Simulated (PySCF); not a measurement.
## Electronic structure of C₂H₃BZn (SMILES BC#[C][ZnH]) in real space

Input file:

```
from pyscf import gto, dft

mol = gto.Mole()
mol.atom = [
    ('C', (-1.499744, 1.342687, -2.402512)),
    ('C', (-0.720730, 0.503355, -1.942557)),
    ('B', (-2.450169, 2.363555, -2.963194)),
    ('Zn', (0.474670, -0.789180, -1.224886)),
    ('H', (-2.415618, 3.505213, -2.574634)),
    ('H', (-3.254783, 2.048259, -3.805068)),
    ('H', (1.436302, -1.830038, -0.646504)),
]
mol.spin = 0
mol.verbose = 3
mol.max_memory = 3720
mol.basis = 'def2-tzvpd'
mol.build()

calc0 = dft.RKS(mol)
calc0.xc = 'pbe0'
calc0 = calc0.density_fit(auxbasis='def2-universal-jkfit')
calc0.grids.level = 3
calc0.max_cycle = 100
calc0.conv_tol = 1e-09
calc0.kernel()
if not calc0.converged:
    calc0 = calc0.newton().run(calc0.mo_coeff, calc0.mo_occ)

e_final = calc0.e_tot
print(f'total energy: {e_final:.8f} hartree')
grad = calc0.nuc_grad_method().kernel()
calc0.analyze()
```

Run with:

```sh
OMP_NUM_THREADS=2 python input.py
```

Geometry: B3LYP-D3(BJ)/def2-SVP.

Level of theory: Gaussian-basis quantum chemistry of an isolated molecule with PySCF, energy and nuclear gradient, functional PBE0 in PySCF.

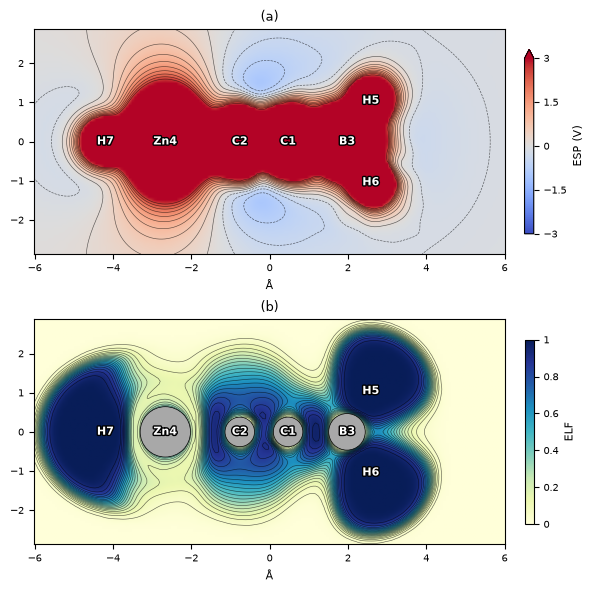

Figure 1. (a) electrostatic potential; (b) electron localisation function on the molecular plane. Grey discs cover the atomic cores in the ELF map.

Question: Read the bonding off the picture.

Answer: The section cuts through C, B, Zn and H sites. C–C (1.23 Å): the ELF peaks at about 0.85 between the atoms: a short, multiple covalent bond. C–B (1.50 Å): the ELF peaks at about 0.95 between the atoms; localised, covalent bonding. C–Zn (1.90 Å): the ELF peaks at about 0.90 in the valence shell of C, 0.6 Å from its nucleus, and is about 0.35 at the midpoint. B–H (1.21 Å): the ELF climbs to about 1 towards the hydrogen, as it does in any bond to H; an ordinary covalent bond to hydrogen. Zn–H (1.53 Å): the ELF climbs to about 1 towards the hydrogen. Outside the dense part of the molecule the potential is most negative (−1.0 V) near C2.

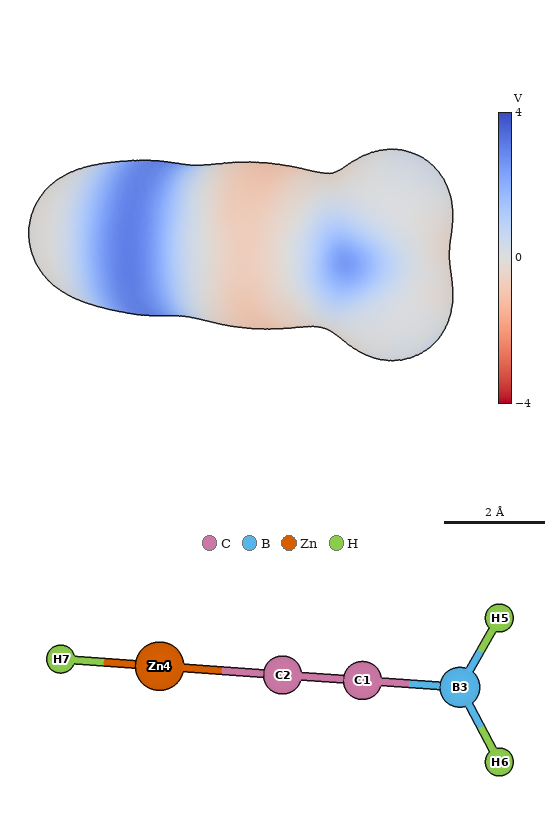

Figure 2. The molecular electrostatic potential painted on the density surface at 0.004 e/bohr³, seen at a tilt; the colour scale runs from red (negative) to blue (positive). The bare structure is drawn below in the same view.

Question: Which sites attract a positive test charge, and which a negative one?

Answer: A positive charge is drawn to the negative regions and a negative charge to the positive ones. The most negative region (about −0.9 V) lies over C1 and C2, the most positive (about +3.0 V) over Zn4.

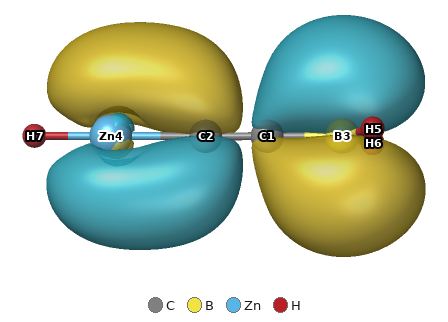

Figure 3. One frontier orbital at ±0.05 Å⁻³ᐟ² (yellow and cyan are the two phases), seen from one side.

Question: Which orbital is it: HOMO or LUMO?

Answer: The LUMO, at −2.47 eV. By Hirshfeld shares it lies mainly on B3 (about 40 %), C2 (about 20 %), Zn4 (about 15 %) and C1 (about 15 %); it changes sign across the molecular plane (π type); π-bonding across C1–B3 and C2–Zn4; π-antibonding (a node) across C1–C2.

Cost: the PySCF run behind this (7 atoms in its input) took 25 s (wall time) on 2 threads of Intel Xeon Platinum 8488C (Sapphire Rapids). The host was shared with other jobs.
